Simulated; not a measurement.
# Geometry relaxation of RbW$_{2}$ (part 1 of 3)

RbW$_{2}$ (Pnnm, 6 atoms in the cell), computed with DFT PBE, scalar-relativistic, plane waves, PAW, no spin polarisation.

The structure was made by swapping elements on the sites of another compound; it need not be a known phase. It belongs to a series of runs on one base structure; here: marcasite type (Pnnm, No. 58). Figures and captions count atoms from 1; the log counts them from 0 in places.

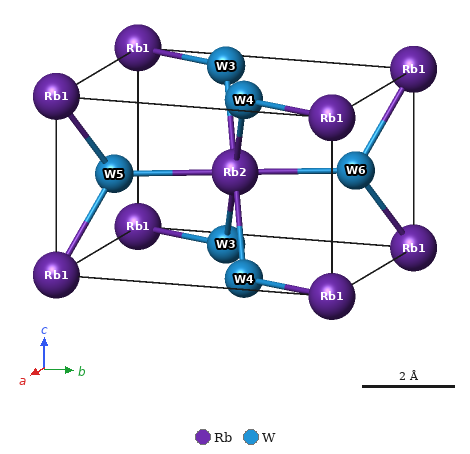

*The structure as given in the input (ball-and-stick view of the cell of the calculation, seen slightly off an axis; atoms are numbered from 1 in the order of the input).*

Near neighbours in the crystal (not all of them lie inside the picture): Rb has 6 W at 2.64 to 2.65 Å; W has 3 Rb at 2.64 to 2.65 Å and 1 W at 2.61 Å.

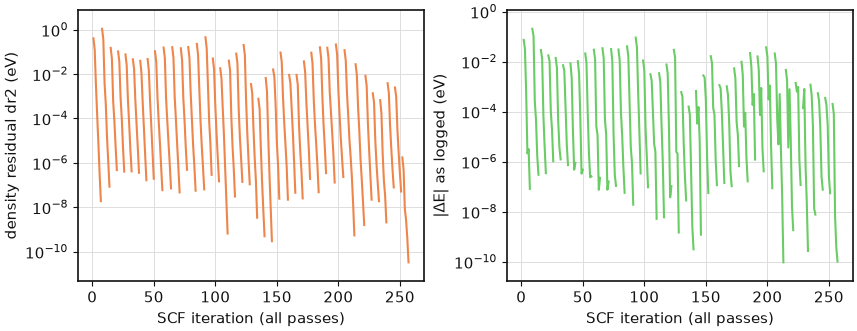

*Convergence of the self-consistent field: density residual dr2 and size of the energy change against the SCF iteration. The dotted lines part the SCF passes of the relaxation: geometry steps, rejected trials and re-solves on a re-selected basis.*

The 40 passes take 6 to 9 iterations each, 257 in all.

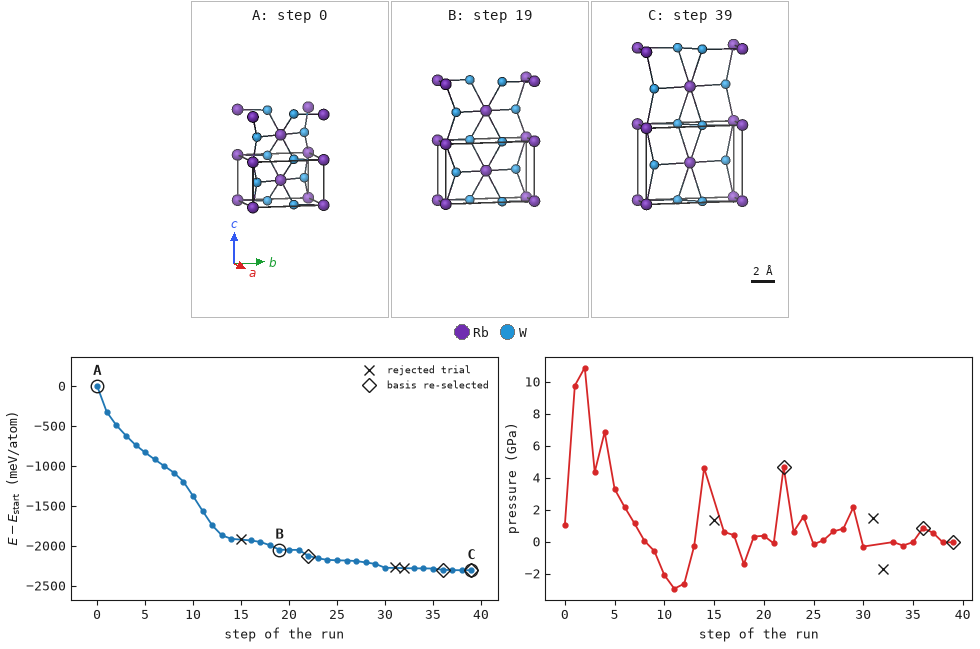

*Frames of the relaxation (ball-and-stick view of the cell of the calculation, repeated 1 × 1 × 2, seen slightly off an axis) above the curves, on which the letters mark them (the first geometry is step 0 here and step 1 in the log).*

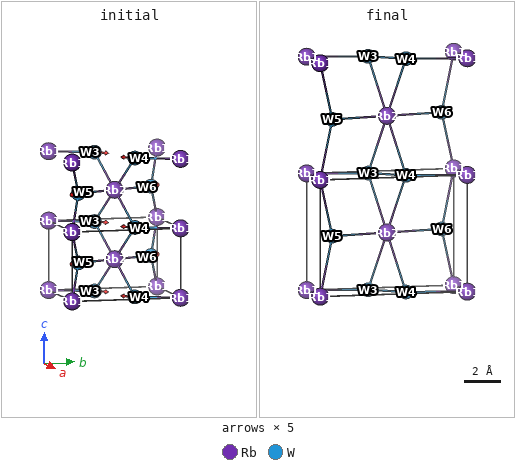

*Before (left) and after (right) the relaxation, at one scale (ball-and-stick view of the cell of the calculation, repeated 1 × 1 × 2, seen slightly off an axis). The red arrows give the displacements (without the part carried along by the change of the cell), magnified 5 times.*

Over 36 geometry steps the energy falls by 2306 meV per atom. The largest force component goes from 1.8 to 0.033 eV/Å. Pressure: 1.05 GPa at the start and −0.04 GPa at the end. The line search rejected the trial steps at points 15, 31, 32 (counted from 0) and went back. 2 further SCFs at an unchanged geometry re-selected the plane-wave basis for the new cell. The largest moves relative to the cell, 0.20 Å, are those of W3, W4, W5 and W6. Rb stays in place. The volume changes by +31.2 %, with a 5.235 → 3.013 Å (−42.4 %), b 6.389 → 8.668 Å (+35.7 %), c 3.989 → 6.703 Å (+68.1 %). Distances before and after: W3–W3 5.235 → 3.013 Å, Rb1–Rb1 5.235 → 3.013 Å, W3–W4 3.499 → 2.381 Å, Rb1–W5 2.653 → 3.557 Å. New bonds form: W3–W3 (5.24 → 3.01 Å), W4–W4 (5.24 → 3.01 Å), W5–W5 (5.24 → 3.01 Å), W6–W6 (5.24 → 3.01 Å). Among the angles that change: W5–Rb1–W6 82.5° → 39.1°, W5–Rb1–W5 97.5° → 140.9°, Rb2–W3–Rb2 97.5° → 140.9°. The space group stays Pnnm (No. 58). The energy change given includes the shifts at the re-selections in mid-walk, which come without any move. A last SCF at the same geometry on a re-selected plane-wave basis shifts the energy by −0.2 meV per atom. (Atoms are counted from 1 in the order of the input.)

The input and output of the run follow.

Input file
```yaml
crystal:
  lattice:
    - [5.2350433551, 0.0, 0.0]
    - [0.0, 6.3893300149, 0.0]
    - [0.0, 0.0, 3.9886493313]
  atoms:
    - { symbol: Rb, position: [0.0, 0.0, 0.0] }
    - { symbol: Rb, position: [0.5, 0.5, 0.5] }
    - { symbol: W, position: [0.2004, 0.3787, 0.0] }
    - { symbol: W, position: [0.7996, 0.6213, 0.0] }
    - { symbol: W, position: [0.7004, 0.1213, 0.5] }
    - { symbol: W, position: [0.2996, 0.8787, 0.5] }
basis:
  ecutwfc: 420
kpoints:
  mp_grid: { grid: [4, 4, 4] }
hamiltonian:
  xc: pbe
scf:
  occupations: { method: gaussian, width: 0.1 }
  lower_state_search: "off"
output:
  forces: true
  stress: true
  eigenvalues: true
relax:
  adjacent_minimum: "off"
  f_tol: 0.04
  max_steps: 70
  cell: { stress_tol: 0.4 }
```

Run as:
```bash
dft run input.yaml --threads 1 --pin off --max-ram 2560MiB --backend cpu --events-out ev --progress --plain --runs-dir out
```

Log
```
Engine: dft, aarch64-unknown-linux-gnu
Pseudopotentials: kind: paw
Pseudopotential: Rb, paw, valence charge 9, recommended cutoff 420 eV (normal), Rb.paw
Pseudopotential: W, paw, valence charge 14, recommended cutoff 420 eV (normal), W.paw
Functional definition: PBE
  parameter kappa = 0.804
  parameter beta = 0.06672455060314922
  exchange = pbe_x(kappa = kappa, mu = beta*pi^2/3)
  correlation = pbe_c(beta = beta)
Crystal: 6 atoms, lattice volume = 133.414 Å³
Basis set: ecut = 420 eV, 2613 PW (Γ), exchange–correlation on 72×90×54 points (8 copies of the dense FFT grid, shifted against one another)
Bands: 45, of which v1, the nominal top of the filled ones, is band 37 counted from 1 (36 counted from 0)
Symmetry: 8 space group operations
Space group: Pnnm (ITA 58), of the structure as read, at distance tolerance 5.1e-5 Å
k-points: 27 of 64
Non-local potential: Rb, projectors of the file, l = 0: 3, l = 1: 2, l = 2: 2
Non-local potential: W, projectors of the file, l = 0: 3, l = 1: 2, l = 2: 2, l = 3: 1
PAW form: soft (Blöchl's): semilocal exchange-correlation on the pseudo side does not see the compensation charge
PAW one-centre angular grid: Rb, 110 points (default); XC on 64 Gauss nodes
PAW one-centre angular grid: W, 590 points (default); XC on 64 Gauss nodes
Initial density: superposition of atomic densities (neutral atoms: chi_scale 0, normalization atom), corrected by the library's trained network
Initial wavefunctions: pseudopotential atomic-orbital guess
Functional: x = pbe(κ = 0.804, μ = 0.2195149727645171), c = pbe(β = 0.06672455060314922)
SCF iter   1: F=—  HF=-48048.516493 eV  |F-HF|=—  |Δ(HF+E_count)|=         —  Δρ=1.49e-2  dr2=4.08e-1  ethr=1.77e-3  ⟨swp⟩=5.9  Hψ=5312  notcnv=0
preconditioner: auto → Kerker (q_TF=auto, 2.473 Å⁻¹)  [metal: Δε(μ)=0.034 eV  Ē_g=6.234 eV  σ=0.100 eV  W_gap=0.19  n_scr=34 (ndim 8)  ℏωp=19.8 eV  f_vac=0.000  D(μ)=9.25/eV (n_scr^D=102)]
SCF iter   2: F=—  HF=-48048.442810 eV  |F-HF|=—  |Δ(HF+E_count)|=   7.37e-2  Δρ=8.28e-3  dr2=1.26e-1  ethr=5.51e-4  ⟨swp⟩=1.6  Hψ=1474  notcnv=0  defer=6
SCF iter   3: F=—  HF=-48048.411203 eV  |F-HF|=—  |Δ(HF+E_count)|=   3.16e-2  Δρ=1.34e-3  dr2=3.27e-3  ethr=1.70e-4  ⟨swp⟩=2.0  Hψ=1676  notcnv=0  defer=6
SCF iter   4: F=—  HF=-48048.410613 eV  |F-HF|=—  |Δ(HF+E_count)|=   5.90e-4  Δρ=2.98e-4  dr2=1.44e-4  ethr=4.42e-6  ⟨swp⟩=2.0  Hψ=1668  notcnv=0  defer=6
SCF iter   5: F=—  HF=-48048.410611 eV  |F-HF|=—  |Δ(HF+E_count)|=   2.15e-6  Δρ=6.96e-5  dr2=7.42e-6  ethr=1.95e-7  ⟨swp⟩=2.0  Hψ=1709  notcnv=0  defer=6
SCF iter   6: F=—  HF=-48048.410614 eV  |F-HF|=—  |Δ(HF+E_count)|=   3.13e-6  Δρ=1.78e-5  dr2=3.18e-7  ethr=1.00e-8  ⟨swp⟩=2.0  Hψ=2100  notcnv=0  defer=24
SCF iter   7: F=-48048.410614 eV  HF=-48048.410614 eV  |F-HF|=4.73e-9  |Δ(HF+E_count)|=   8.15e-8  Δρ=4.06e-6  dr2=1.88e-8  ethr=1.35e-10  ⟨swp⟩=9.5  Hψ=5032  notcnv=0
SCF 1 converged in 7 iterations: F = -48048.410614 eV  dr2 = 1.88e-8
  greatest PAW one-centre occupation: 0.999 electrons in one spin orbital (limit 2), on the W atom at site 5 (counted from 0), in its partial waves of l = 0
relax step   1: F+E_penalty+E_count = -48048.41061402 eV  Δ(F+E_penalty+E_count) = +0.000e0 eV  max|allowed force component| = 1.830e0 eV/Å  Δτ_max = 0.0000 Å  P = +1.054 GPa  Ω = 133.414 Å³  (7 SCF iters, dr2 threshold 1.00e-7 eV, accepted)
Crystal: 6 atoms, lattice volume = 135.693 Å³
Basis set: ecut = 420 eV, 2645 PW (Γ), exchange–correlation on 72×90×54 points (8 copies of the dense FFT grid, shifted against one another)
Initial density: handed on by an earlier stage of this run
Initial wavefunctions: those handed on with the density
iter 1 solved again at ethr=1.48e-3 eV; its pass at ethr=3.10e-3 eV (dr2=1.09e0 eV) is discarded
SCF iter   1: F=—  HF=-48050.663626 eV  |F-HF|=—  |Δ(HF+E_count)|=         —  Δρ=2.37e-2  dr2=1.10e0  ethr=1.48e-3  ⟨swp⟩=1.0  Hψ=6572  notcnv=0
preconditioner: auto → Kerker (q_TF=auto, 2.466 Å⁻¹)  [metal: Δε(μ)=0.064 eV  Ē_g=6.378 eV  σ=0.100 eV  W_gap=0.35  n_scr=32 (ndim 8)  ℏωp=19.7 eV  f_vac=0.000  D(μ)=6.12/eV (n_scr^D=50)]
SCF iter   2: F=—  HF=-48050.459585 eV  |F-HF|=—  |Δ(HF+E_count)|=   2.04e-1  Δρ=1.33e-2  dr2=3.69e-1  ethr=1.48e-3  ⟨swp⟩=2.0  Hψ=1433  notcnv=0
SCF iter   3: F=—  HF=-48050.356418 eV  |F-HF|=—  |Δ(HF+E_count)|=   1.03e-1  Δρ=1.62e-3  dr2=3.97e-3  ethr=4.99e-4  ⟨swp⟩=2.6  Hψ=1813  notcnv=0
SCF iter   4: F=—  HF=-48050.356158 eV  |F-HF|=—  |Δ(HF+E_count)|=   2.60e-4  Δρ=4.70e-4  dr2=4.59e-4  ethr=5.37e-6  ⟨swp⟩=2.7  Hψ=2360  notcnv=0
SCF iter   5: F=—  HF=-48050.356112 eV  |F-HF|=—  |Δ(HF+E_count)|=   4.54e-5  Δρ=1.02e-4  dr2=1.46e-5  ethr=6.20e-7  ⟨swp⟩=2.0  Hψ=1685  notcnv=0
SCF iter   6: F=—  HF=-48050.356114 eV  |F-HF|=—  |Δ(HF+E_count)|=   1.66e-6  Δρ=2.77e-5  dr2=1.11e-6  ethr=1.97e-8  ⟨swp⟩=2.5  Hψ=1997  notcnv=0
SCF iter   7: F=-48050.356114 eV  HF=-48050.356114 eV  |F-HF|=9.12e-9  |Δ(HF+E_count)|=   2.99e-7  Δρ=7.31e-6  dr2=8.49e-8  ethr=8.11e-10  ⟨swp⟩=6.8  Hψ=4804  notcnv=0
the search or the solves at the SCF's close seem to have found levels that the self-consistency loop had missed (the run counts 1). By its estimate they hold under 1e-12 electrons; where the run keeps them, the occupations were computed again with them
SCF 2 converged in 7 iterations: F = -48050.356114 eV  dr2 = 8.49e-8
relax step   2: F+E_penalty+E_count = -48050.35611439 eV  Δ(F+E_penalty+E_count) = -1.946e0 eV  max|allowed force component| = 7.008e-1 eV/Å  Δτ_max = 0.1608 Å  P = +9.755 GPa  Ω = 135.693 Å³  energy of the carried Pulay correction = -3.608e-4 eV  (7 SCF iters, dr2 threshold 6.00e-7 eV, accepted)
[... from here on the SCF iterations and repeated set-up lines of each step are left out, up to the last step ...]
SCF 3 converged in 6 iterations: F = -48051.357359 eV  dr2 = 4.74e-7
relax step   3: F+E_penalty+E_count = -48051.35735936 eV  Δ(F+E_penalty+E_count) = -1.001e0 eV  max|allowed force component| = 5.206e-1 eV/Å  Δτ_max = 0.0760 Å  P = +10.884 GPa  Ω = 146.352 Å³  energy of the carried Pulay correction = -1.971e-3 eV  (6 SCF iters, dr2 threshold 6.00e-7 eV, accepted)
SCF 4 converged in 6 iterations: F = -48052.134963 eV  dr2 = 4.06e-7
relax step   4: F+E_penalty+E_count = -48052.13496308 eV  Δ(F+E_penalty+E_count) = -7.776e-1 eV  max|allowed force component| = 8.741e-1 eV/Å  Δτ_max = 0.0150 Å  P = +4.346 GPa  Ω = 159.276 Å³  energy of the carried Pulay correction = -3.766e-3 eV  (6 SCF iters, dr2 threshold 6.00e-7 eV, accepted)
SCF 5 converged in 6 iterations: F = -48052.836990 eV  dr2 = 4.15e-7
relax step   5: F+E_penalty+E_count = -48052.83699041 eV  Δ(F+E_penalty+E_count) = -7.020e-1 eV  max|allowed force component| = 7.821e-1 eV/Å  Δτ_max = 0.0577 Å  P = +6.851 GPa  Ω = 169.183 Å³  energy of the carried Pulay correction = -5.040e-3 eV  (6 SCF iters, dr2 threshold 6.00e-7 eV, accepted)
SCF 6 converged in 6 iterations: F = -48053.404591 eV  dr2 = 3.58e-7
relax step   6: F+E_penalty+E_count = -48053.40459060 eV  Δ(F+E_penalty+E_count) = -5.676e-1 eV  max|allowed force component| = 1.992e-1 eV/Å  Δτ_max = 0.0256 Å  P = +3.289 GPa  Ω = 178.982 Å³  energy of the carried Pulay correction = -6.222e-3 eV  (6 SCF iters, dr2 threshold 6.00e-7 eV, accepted)
SCF 7 converged in 6 iterations: F = -48053.929361 eV  dr2 = 1.65e-7
relax step   7: F+E_penalty+E_count = -48053.92936064 eV  Δ(F+E_penalty+E_count) = -5.248e-1 eV  max|allowed force component| = 1.917e-1 eV/Å  Δτ_max = 0.0588 Å  P = +2.167 GPa  Ω = 179.532 Å³  energy of the carried Pulay correction = -6.286e-3 eV  (6 SCF iters, dr2 threshold 6.00e-7 eV, accepted)
SCF 8 converged in 6 iterations: F = -48054.422279 eV  dr2 = 1.93e-7
relax step   8: F+E_penalty+E_count = -48054.42227930 eV  Δ(F+E_penalty+E_count) = -4.929e-1 eV  max|allowed force component| = 4.251e-1 eV/Å  Δτ_max = 0.0511 Å  P = +1.135 GPa  Ω = 178.087 Å³  energy of the carried Pulay correction = -6.117e-3 eV  (6 SCF iters, dr2 threshold 6.00e-7 eV, accepted)
SCF 9 converged in 7 iterations: F = -48054.918399 eV  dr2 = 5.88e-8
relax step   9: F+E_penalty+E_count = -48054.91839933 eV  Δ(F+E_penalty+E_count) = -4.961e-1 eV  max|allowed force component| = 6.493e-1 eV/Å  Δτ_max = 0.0535 Å  P = +0.046 GPa  Ω = 173.707 Å³  energy of the carried Pulay correction = -5.595e-3 eV  (7 SCF iters, dr2 threshold 6.00e-7 eV, accepted)
SCF 10 converged in 7 iterations: F = -48055.601529 eV  dr2 = 7.09e-8
relax step  10: F+E_penalty+E_count = -48055.60152877 eV  Δ(F+E_penalty+E_count) = -6.831e-1 eV  max|allowed force component| = 1.286e0 eV/Å  Δτ_max = 0.0590 Å  P = -0.596 GPa  Ω = 167.333 Å³  energy of the carried Pulay correction = -4.809e-3 eV  (7 SCF iters, dr2 threshold 6.00e-7 eV, accepted)
SCF 11 converged in 7 iterations: F = -48056.677149 eV  dr2 = 4.69e-8
relax step  11: F+E_penalty+E_count = -48056.67714924 eV  Δ(F+E_penalty+E_count) = -1.076e0 eV  max|allowed force component| = 1.263e0 eV/Å  Δτ_max = 0.0642 Å  P = -2.092 GPa  Ω = 160.053 Å³  energy of the carried Pulay correction = -3.869e-3 eV  (7 SCF iters, dr2 threshold 6.00e-7 eV, accepted)
SCF 12 converged in 6 iterations: F = -48057.802952 eV  dr2 = 4.87e-7
relax step  12: F+E_penalty+E_count = -48057.80295238 eV  Δ(F+E_penalty+E_count) = -1.126e0 eV  max|allowed force component| = 1.121e0 eV/Å  Δτ_max = 0.0586 Å  P = -2.944 GPa  Ω = 151.799 Å³  energy of the carried Pulay correction = -2.747e-3 eV  (6 SCF iters, dr2 threshold 6.00e-7 eV, accepted)
SCF 13 converged in 7 iterations: F = -48058.885671 eV  dr2 = 5.56e-8
relax step  13: F+E_penalty+E_count = -48058.88567112 eV  Δ(F+E_penalty+E_count) = -1.083e0 eV  max|allowed force component| = 7.645e-1 eV/Å  Δτ_max = 0.0604 Å  P = -2.632 GPa  Ω = 142.597 Å³  energy of the carried Pulay correction = -1.418e-3 eV  (7 SCF iters, dr2 threshold 6.00e-7 eV, accepted)
SCF 14 converged in 7 iterations: F = -48059.627171 eV  dr2 = 6.37e-8
relax step  14: F+E_penalty+E_count = -48059.62717123 eV  Δ(F+E_penalty+E_count) = -7.415e-1 eV  max|allowed force component| = 4.092e-1 eV/Å  Δτ_max = 0.0546 Å  P = -0.281 GPa  Ω = 133.179 Å³  energy of the carried Pulay correction = +3.753e-5 eV  (7 SCF iters, dr2 threshold 6.00e-7 eV, accepted)
SCF 15 converged in 6 iterations: F = -48059.892305 eV  dr2 = 2.90e-7
relax step  15: F+E_penalty+E_count = -48059.89230530 eV  Δ(F+E_penalty+E_count) = -2.651e-1 eV  max|allowed force component| = 6.586e-1 eV/Å  Δτ_max = 0.0845 Å  P = +4.602 GPa  Ω = 120.579 Å³  energy of the carried Pulay correction = +2.153e-3 eV  (6 SCF iters, dr2 threshold 6.00e-7 eV, accepted)
SCF 16 converged in 6 iterations: F = -48059.885576 eV  dr2 = 1.48e-7
relax step  16: F+E_penalty+E_count = -48059.88557606 eV  Δ(F+E_penalty+E_count) = +6.729e-3 eV  max|allowed force component| = 3.317e-1 eV/Å  Δτ_max = 0.0243 Å  P = +1.341 GPa  Ω = 124.800 Å³  energy of the carried Pulay correction = +1.421e-3 eV  (6 SCF iters, dr2 threshold 6.00e-7 eV, rejected (line search))
SCF 17 converged in 7 iterations: F = -48060.010754 eV  dr2 = 6.55e-10
relax step  17: F+E_penalty+E_count = -48060.01075368 eV  Δ(F+E_penalty+E_count) = -1.184e-1 eV  max|allowed force component| = 4.649e-1 eV/Å  Δτ_max = 0.0361 Å  P = +0.602 GPa  Ω = 124.753 Å³  energy of the carried Pulay correction = +1.429e-3 eV  (7 SCF iters, accepted)
SCF 18 converged in 6 iterations: F = -48060.123477 eV  dr2 = 3.06e-8
relax step  18: F+E_penalty+E_count = -48060.12347691 eV  Δ(F+E_penalty+E_count) = -1.127e-1 eV  max|allowed force component| = 4.935e-1 eV/Å  Δτ_max = 0.1000 Å  P = +0.404 GPa  Ω = 124.467 Å³  energy of the carried Pulay correction = +1.478e-3 eV  (6 SCF iters, dr2 threshold 6.00e-7 eV, accepted)
SCF 19 converged in 6 iterations: F = -48060.369683 eV  dr2 = 1.39e-7
relax step  19: F+E_penalty+E_count = -48060.36968278 eV  Δ(F+E_penalty+E_count) = -2.462e-1 eV  max|allowed force component| = 5.339e-1 eV/Å  Δτ_max = 0.1178 Å  P = -1.407 GPa  Ω = 123.725 Å³  energy of the carried Pulay correction = +1.606e-3 eV  (6 SCF iters, dr2 threshold 6.00e-7 eV, accepted)
SCF 20 converged in 6 iterations: F = -48060.707323 eV  dr2 = 1.08e-7
relax step  20: F+E_penalty+E_count = -48060.70732293 eV  Δ(F+E_penalty+E_count) = -3.376e-1 eV  max|allowed force component| = 1.413e-1 eV/Å  Δτ_max = 0.1948 Å  P = +0.314 GPa  Ω = 118.627 Å³  energy of the carried Pulay correction = +2.500e-3 eV  (6 SCF iters, dr2 threshold 6.00e-7 eV, accepted)
SCF 21 converged in 6 iterations: F = -48060.719781 eV  dr2 = 3.38e-9
relax step  21: F+E_penalty+E_count = -48060.71978108 eV  Δ(F+E_penalty+E_count) = -1.246e-2 eV  max|allowed force component| = 5.410e-2 eV/Å  Δτ_max = 0.0247 Å  P = +0.365 GPa  Ω = 118.200 Å³  energy of the carried Pulay correction = +2.577e-3 eV  (6 SCF iters, dr2 threshold 6.00e-7 eV, accepted)
SCF 22 converged in 6 iterations: F = -48060.721691 eV  dr2 = 4.93e-10
relax step  22: F+E_penalty+E_count = -48060.72169089 eV  Δ(F+E_penalty+E_count) = -1.910e-3 eV  max|allowed force component| = 2.771e-2 eV/Å  Δτ_max = 0.0144 Å  P = -0.111 GPa  Ω = 118.665 Å³  energy of the carried Pulay correction = +2.493e-3 eV  (6 SCF iters, dr2 threshold 6.00e-7 eV, accepted)
SCF 23 converged in 6 iterations: F = -48061.158635 eV  dr2 = 2.97e-10
relax step  23: F+E_penalty+E_count = -48061.15863461 eV  Δ(F+E_penalty+E_count) = -4.369e-1 eV  max|allowed force component| = 3.677e-2 eV/Å  Δτ_max = 0.0000 Å  P = +4.650 GPa  Ω = 118.665 Å³  stress off target by 9.13e0 GPa  SCF on the basis re-selected at this cell (its energy is not comparable with the rows above)  (6 SCF iters)
SCF 24 converged in 6 iterations: F = -48061.354433 eV  dr2 = 2.43e-8
```

Run time: the PBE cell relaxation behind this (6 atoms in its input) took 5.5 min on one thread of Arm Neoverse V2, with a peak memory of 0.49 GiB. The host was shared with other jobs. The program was a development build.
